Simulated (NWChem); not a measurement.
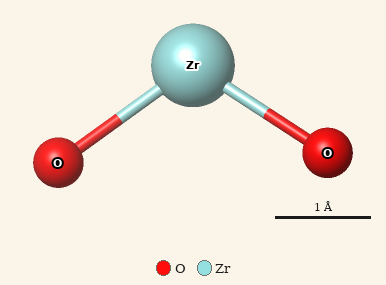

Figure 1. The input geometry (ball-and-stick view, seen at a tilt). Sticks mark near contacts.

# Single-point calculation, with input and output: ZrO₂

- system: ZrO₂, multiplicity 3
- method: CAM-B3LYP/def2-TZVP, UKS, core potentials def2-TZVP (NWChem 7.3.0)

The geometry is that of the parent species in another charge or spin state. The geometry comes from this level: PBE0-D4/def2-TZVP.

**Input**
```
start work
memory stack 880 mb heap 220 mb global 1100 mb
charge 0

geometry noautosym nocenter noautoz
 O     0.654500    1.252500    0.388400
 Zr    0.348500   -0.481700    0.351800
 O    -1.003000   -0.770800   -0.740100
end

basis "ao basis" spherical bse
 * library def2-TZVP
end

ecp bse
 Zr library def2-TZVP
end

dft
 xc xcamb88 1.00 lyp 0.81 vwn_5 0.19 hfexch 1.00
 cam 0.33 cam_alpha 0.19 cam_beta 0.46
 mult 3
 grid fine
 convergence energy 1e-08
 direct
 maxiter 100
 mulliken
 print low
end

task dft energy
```

Run on 1 thread of Intel Xeon (Sapphire Rapids), 64 GiB of memory available, shared host.

Run as:
```bash
nwchem work.nw > work.out
```

**What the program printed**
```
Northwest Computational Chemistry Package (NWChem) 7.3.0
             --------------------------------------------------------

           Job information
           ---------------

    nwchem branch   = 7.3.0
    use scalapack   = T
    input           = work.nw
    prefix          = work.
    data base       = ./work.db
    status          = startup
    nproc           =        1

           Memory information
           ------------------

    heap     =     28835834 doubles =      220.0 Mbytes
    stack    =    115343359 doubles =      880.0 Mbytes
    global   =    144179200 doubles =     1100.0 Mbytes (distinct from heap & stack)
    total    =    288358393 doubles =     2200.0 Mbytes
    verify   = yes
    hardfail = no

           Directory information
           ---------------------

  0 permanent = .
  0 scratch   = .

                                NWChem Input Module
                                -------------------

 Scaling coordinates for geometry "geometry" by  1.889725989
 (inverse scale =  0.529177249)

                             Geometry "geometry" -> ""
                             -------------------------

 Output coordinates in angstroms (scale by  1.889725989 to convert to a.u.)

  No.       Tag          Charge          X              Y              Z
 ---- ---------------- ---------- -------------- -------------- --------------
    1 O                    8.0000     0.65450000     1.25250000     0.38840000
    2 Zr                  40.0000     0.34850000    -0.48170000     0.35180000
    3 O                    8.0000    -1.00300000    -0.77080000    -0.74010000

      Atomic Mass
      -----------

      O                 15.994910
      Zr                89.904300

 Effective nuclear repulsion energy (a.u.)     204.1682325701

            Nuclear Dipole moment (a.u.)
            ----------------------------
        X                 Y               Z
 ---------------- ---------------- ----------------
    21.0742242246   -29.1289922784    21.2752910698

            XYZ format geometry
            -------------------
     3
 geometry
 O                     0.65450000     1.25250000     0.38840000
 Zr                    0.34850000    -0.48170000     0.35180000
 O                    -1.00300000    -0.77080000    -0.74010000

 ==============================================================================
                                internuclear distances
 ------------------------------------------------------------------------------
       center one      |      center two      | atomic units |  angstroms
 ------------------------------------------------------------------------------
    2 Zr               |   1 O                |     3.32851  |     1.76137
    3 O                |   2 Zr               |     3.32848  |     1.76136
 ------------------------------------------------------------------------------
                         number of included internuclear distances:          2
 ==============================================================================

 ==============================================================================
                                 internuclear angles
 ------------------------------------------------------------------------------
        center 1       |       center 2       |       center 3       |  degrees
 ------------------------------------------------------------------------------
    1 O                |   2 Zr               |   3 O                |   107.93
 ------------------------------------------------------------------------------
                            number of included internuclear angles:          1
 ==============================================================================

 Summary of "ao basis" -> "" (spherical)
 ------------------------------------------------------------------------------
       Tag                 Description            Shells   Functions and Types
 ---------------- ------------------------------  ------  ---------------------
 *                         def2-TZVP                  on all atoms

                 ECP       "ecp basis" -> "" (cartesian)
                -----
  [basis functions not shown]

                                 NWChem DFT Module
                                 -----------------

                      Basis "ao basis" -> "ao basis" (spherical)
                      -----
  [basis functions not shown]

 Summary of "ao basis" -> "ao basis" (spherical)
 ------------------------------------------------------------------------------
       Tag                 Description            Shells   Functions and Types
 ---------------- ------------------------------  ------  ---------------------
 O                         def2-TZVP                11       31   5s3p2d1f
 Zr                        def2-TZVP                14       40   6s4p3d1f

  int_init: cando_txs set to always be  F
  Caching 1-el integrals
   Time after variat. SCF:      0.7

     ---------------------------------------------
      Total Density - Mulliken Population Analysis
     ---------------------------------------------

    Atom       Charge   Shell Charges
 -----------   ------   -------------------------------------------------------
    1 O    8     8.98   0.80  1.18  0.63  1.02  0.30  2.01  2.16  0.87  0.00  0.01  0.00
    2 Zr  12    10.05   0.03 -0.36  1.62  0.73  0.45  0.53  5.06  0.87  0.08  0.02  0.50  0.38  0.05  0.09
    3 O    8     8.98   0.80  1.18  0.63  1.02  0.30  2.01  2.16  0.87  0.00  0.01  0.00

     --------------------------------------------
      Spin Density - Mulliken Population Analysis
     --------------------------------------------

    Atom       Charge   Shell Charges
 -----------   ------   -------------------------------------------------------
    1 O    8     0.45   0.00 -0.00  0.01  0.00 -0.01  0.19  0.19  0.07  0.00  0.00  0.00
    2 Zr  12     1.09   0.00 -0.01  0.02 -0.02  0.36  0.52  0.05 -0.01  0.02  0.01  0.09  0.05  0.02  0.01
    3 O    8     0.45   0.00 -0.00  0.01  0.00 -0.01  0.19  0.19  0.07  0.00  0.00  0.00
   Time prior to 1st pass:      0.7

           Memory utilization after 1st SCF pass:
           Heap Space remaining (MW):        0.00                  24
          Stack Space remaining (MW):      115.34           115342404

   convergence    iter        energy       DeltaE   RMS-Dens  Diis-err    time
 ---------------- ----- ----------------- --------- --------- ---------  ------
 d= 0,ls=0.0,diis     1   -197.1210055164 -2.67D+02  1.37D-02  5.26D-01     6.2
                                                     1.08D-02  5.37D-01
 d= 0,ls=0.0,diis     2   -194.8943220379  2.23D+00  7.91D-03  7.10D+00    11.6
                                                     7.03D-03  6.46D+00
 d= 0,ls=0.0,diis     3   -197.4183940478 -2.52D+00  1.19D-03  4.96D-02    17.1
                                                     7.65D-04  3.81D-02
 d= 0,ls=0.0,diis     4   -197.4379014568 -1.95D-02  4.37D-04  1.54D-03    22.6
                                                     4.38D-04  1.39D-03
 d= 0,ls=0.0,diis     5   -197.4400360262 -2.13D-03  2.73D-04  2.75D-04    28.5
                                                     3.64D-04  3.75D-04
  Resetting Diis
 d= 0,ls=0.0,diis     6   -197.4411776134 -1.14D-03  1.65D-04  8.28D-05    34.4
                                                     4.46D-04  1.93D-04
 d= 0,ls=0.0,diis     7   -197.4420388816 -8.61D-04  6.81D-05  3.19D-05    40.3
                                                     1.23D-04  6.04D-05
 d= 0,ls=0.0,diis     8   -197.4421890665 -1.50D-04  2.96D-05  2.16D-05    46.2
                                                     7.35D-05  4.44D-05
 d= 0,ls=0.0,diis     9   -197.4422516840 -6.26D-05  5.88D-05  3.25D-05    52.3
                                                     1.57D-04  4.34D-05
 d= 0,ls=0.0,diis    10   -197.4423642843 -1.13D-04  5.10D-05  1.29D-05    58.6
                                                     1.39D-04  1.59D-05
 d= 0,ls=0.0,diis    11   -197.4424104529 -4.62D-05  1.28D-05  5.12D-06    64.8
                                                     4.18D-05  5.64D-06
 d= 0,ls=0.0,diis    12   -197.4424160721 -5.62D-06  7.54D-06  1.38D-07    71.1
                                                     1.32D-05  1.21D-07
 d= 0,ls=0.0,diis    13   -197.4424165056 -4.34D-07  5.50D-06  1.18D-08    77.5
                                                     3.39D-06  1.04D-08
 d= 0,ls=0.0,diis    14   -197.4424165463 -4.07D-08  7.12D-07  7.84D-10    83.6
                                                     5.07D-07  7.75D-10
 d= 0,ls=0.0,diis    15   -197.4424165477 -1.31D-09  3.11D-07  6.26D-11    89.8
                                                     2.31D-07  6.96D-11

         Total DFT energy =     -197.442416547654
      One electron energy =     -424.410399656483
           Coulomb energy =      180.354554879601
    Exchange-Corr. energy =      -22.959404511898
 Nuclear repulsion energy =       69.572832741126

 Numeric. integr. density =       28.000000061611

     Total iterative time =     89.1s

     ---------------------------------------------
      Total Density - Mulliken Population Analysis
     ---------------------------------------------

    Atom       Charge   Shell Charges
 -----------   ------   -------------------------------------------------------
    1 O    8     8.47   0.79  1.18  0.62  0.94  0.41  1.83  1.79  0.89  0.00  0.02  0.00
    2 Zr  12    11.06   0.03 -0.37  1.68  0.68  0.48  0.19  5.12  0.83  0.19  0.05  1.14  0.81  0.13  0.10
    3 O    8     8.47   0.79  1.18  0.62  0.94  0.41  1.83  1.79  0.89  0.00  0.02  0.00

     --------------------------------------------
      Spin Density - Mulliken Population Analysis
     --------------------------------------------

    Atom       Charge   Shell Charges
 -----------   ------   -------------------------------------------------------
    1 O    8     0.60   0.00 -0.00  0.01  0.01 -0.01  0.27  0.24  0.08 -0.00 -0.00 -0.00
    2 Zr  12     0.80   0.00 -0.01  0.04 -0.03  0.42  0.19  0.01 -0.01  0.08  0.02  0.02  0.03  0.02  0.01
    3 O    8     0.60   0.00 -0.00  0.01  0.01 -0.01  0.27  0.24  0.08 -0.00 -0.00 -0.00

     -------------------------------------------
      Total Density - Lowdin Population Analysis
     -------------------------------------------

    Atom       Charge   Shell Charges
 -----------   ------   -------------------------------------------------------
    1 O    8     8.21   0.88  1.09  0.60  0.71  0.40  1.71  1.83  0.94  0.00  0.05  0.00
    2 Zr  12    11.58   0.00  0.00  1.02  0.84  0.41  0.31  4.36  1.44  0.41  0.12  1.03  1.11  0.32  0.21
    3 O    8     8.21   0.88  1.09  0.60  0.71  0.40  1.71  1.83  0.94  0.00  0.05  0.00

     ------------------------------------------
      Spin Density - Lowdin Population Analysis
     ------------------------------------------

    Atom       Charge   Shell Charges
 -----------   ------   -------------------------------------------------------
    1 O    8     0.58   0.00  0.00  0.01  0.00  0.00  0.26  0.23  0.08  0.00 -0.00  0.00
    2 Zr  12     0.84   0.00  0.00  0.05  0.01  0.25  0.26  0.02  0.01  0.07  0.03  0.03  0.05  0.03  0.03
    3 O    8     0.58   0.00  0.00  0.01  0.00  0.00  0.26  0.23  0.08  0.00 -0.00  0.00

     --------------------------
     Expectation value of S2:
     --------------------------
      <S2> =      2.0339 (Exact =     2.0000)

 Task  times  cpu:       89.8s     wall:       89.8s
 Total times  cpu:       89.8s     wall:       89.8s
```

**Summary**

```json
{"quantity": "outcome", "value": "converged"}
{"quantity": "total energy", "value": "−197.442417 hartree"}
{"quantity": "⟨S²⟩", "value": "2.034"}
{"quantity": "wall time", "value": "91 s"}
{"quantity": "peak memory", "value": "0.12 GiB"}
```
